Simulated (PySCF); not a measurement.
**C₅H₁₃BOSi₂: density, localisation and related maps**

| atom | x (Å) | y (Å) | z (Å) |
| --- | --- | --- | --- |
| Si | 2.8242 | -1.3291 | -0.2148 |
| C | 1.8236 | 0.1954 | -0.7397 |
| C | 0.4290 | 0.2400 | -0.1017 |
| B | -0.5200 | -0.9328 | -0.5918 |
| C | -1.6710 | -1.4645 | 0.2740 |
| C | -2.3813 | -0.7856 | 1.1829 |
| O | -2.2682 | 0.5145 | 1.4695 |
| Si | -1.8241 | 1.8422 | 0.6256 |
| C | -0.2659 | 1.5846 | -0.4312 |
| H | 3.0509 | -1.2929 | 1.2341 |
| H | 4.1205 | -1.3133 | -0.9007 |
| H | 2.1083 | -2.5626 | -0.5495 |
| H | 1.7212 | 0.2180 | -1.8274 |
| H | 2.3784 | 1.0992 | -0.4655 |
| H | 0.5622 | 0.2110 | 0.9871 |
| H | -0.3417 | -1.4136 | -1.6488 |
| H | -1.9650 | -2.5006 | 0.1546 |
| H | -3.1660 | -1.2536 | 1.7741 |
| H | -2.9546 | 2.2173 | -0.2305 |
| H | -1.6160 | 2.7382 | 1.7574 |
| H | 0.4447 | 2.3979 | -0.2606 |
| H | -0.4996 | 1.6099 | -1.4981 |

Geometry: GFN2-xTB.

Method: PySCF, PBE0/pcSseg-1, SCF density, gas phase, non-relativistic.

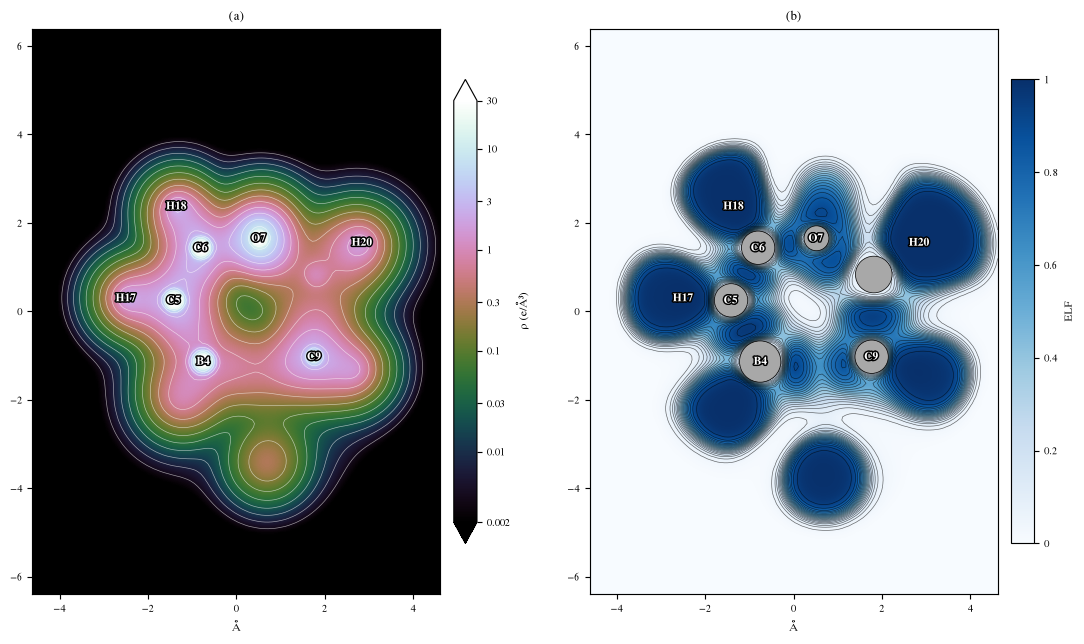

Figure 1. (a) electron density; (b) electron localisation function on the plane of atoms C5, C6 and O7. Grey discs cover the atomic cores in the ELF map.

> Read the bonding off the picture.

- The section cuts through B, C, O and H sites.
- C–O (1.34 Å): the density is about 2.4 e/Å³ at the midpoint; the ELF peaks at about 0.90 between the atoms: a shared but strongly polarised pair.
- C–C (1.34 Å): the density is about 2.3 e/Å³ at the midpoint; the ELF peaks at about 0.95 between the atoms; a short, multiple covalent bond.
- C–B (1.54 Å): ρ is about 1.5 e/Å³ halfway; the ELF peaks at about 0.95 between the atoms, as expected for localised, covalent bonding.
- C–H (1.08 Å): ρ is about 2 e/Å³ halfway; the ELF climbs to about 1 towards the hydrogen, as it does in any bond to H (a covalent bond by its length).
- The ELF also peaks beside O7, away from the bonds: lone-pair regions.

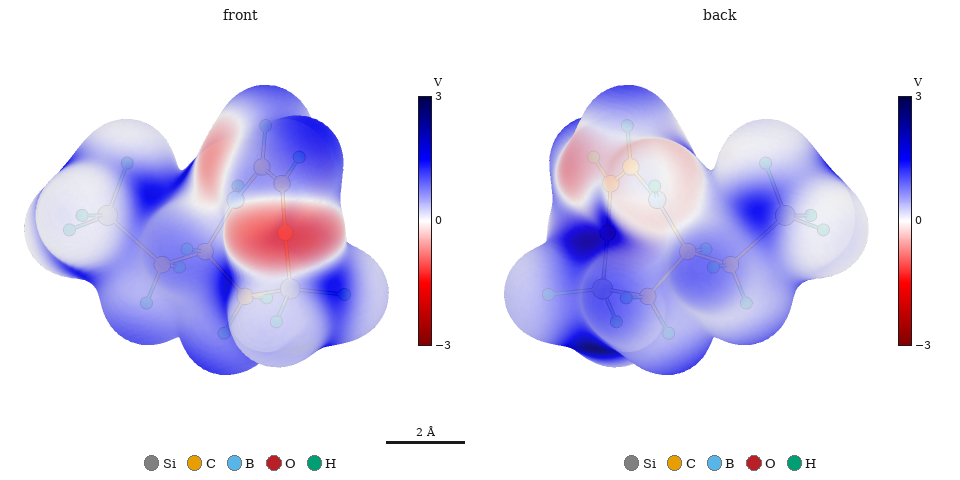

Figure 2. The electrostatic potential painted on the density surface at 0.004 e/bohr³, seen from the front and from behind; the colour scale runs from red (negative) to blue (positive).

> Describe the electrostatic potential map.

The most negative region (about −1.0 V) lies over O7, the most positive (about +2.2 V) over Si8. O7 is a likely acceptor of a hydrogen bond.

> How polar is the molecule by this calculation?

Its dipole moment is 1.04 D.

Run time: the PBE0/pcSseg-1 NMR shielding run behind this (22 atoms in its input) needed 1.9 min on one thread of Arm Neoverse N1, with a peak memory of 1.1 GiB. The host was shared with other jobs, which can slow a run.
